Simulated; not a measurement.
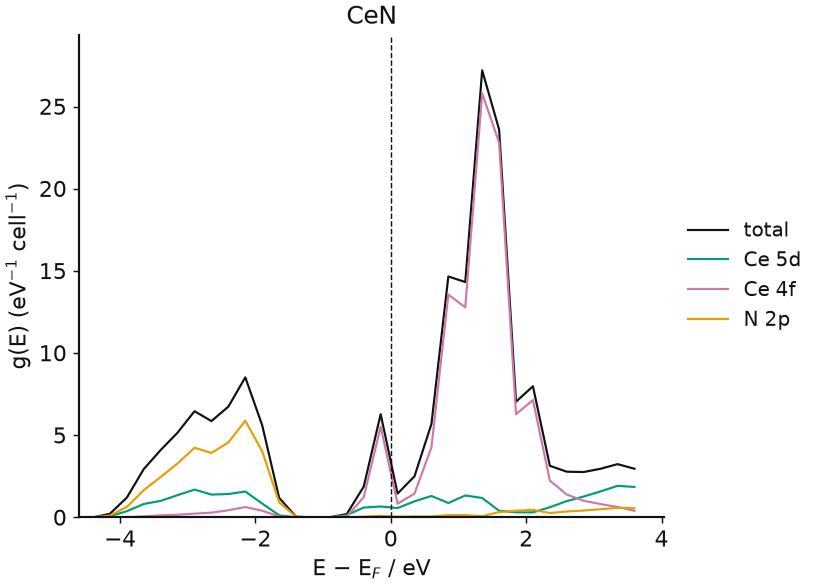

Density of states. Energies are counted from the Fermi level. The partial curves are projected on Löwdin-orthogonalised atomic shells.

Calculation on CeN, space group Fm-3m (No. 225), 4 atoms in the cell, a structure borrowed from another compound.

DFT with r2SCAN, PAW plane waves, spin-polarised, 6×6×6 k mesh.

**Metal or insulator, and how many states lie at the Fermi level?**

It is a metal. The density of states at the Fermi level isn't well fixed here: it changes fast, and within 0.3 eV it runs from 1.4 to 6.3 per eV and cell.

**Where is the tallest peak in the window, and which states make it?**

The tallest peak in the window is at 1.3 eV; by projected weight it is Ce 4f almost alone.

**Where is the centre of the Ce 4f band?**

Over the range shown, the centre of the Ce 4f weight lies 1.2 eV above the Fermi level, and about 10 % of the shell is filled.

This magnetic state lies 5 meV an atom above the lowest one found. The structure was built from a prototype or by substitution, so it need not be a known phase. The cell is at −11 GPa in this functional.

The run behind this (4 atoms in its input) took 3.1 min of wall time on one thread of Intel Xeon Platinum 8559C (Emerald Rapids). Launch command: `dft run input.yaml --threads 1 --pin off --max-ram 2560MiB --backend cpu --events-out ev --progress --plain --runs-dir out`. The host was shared with other jobs. The program was a development build.
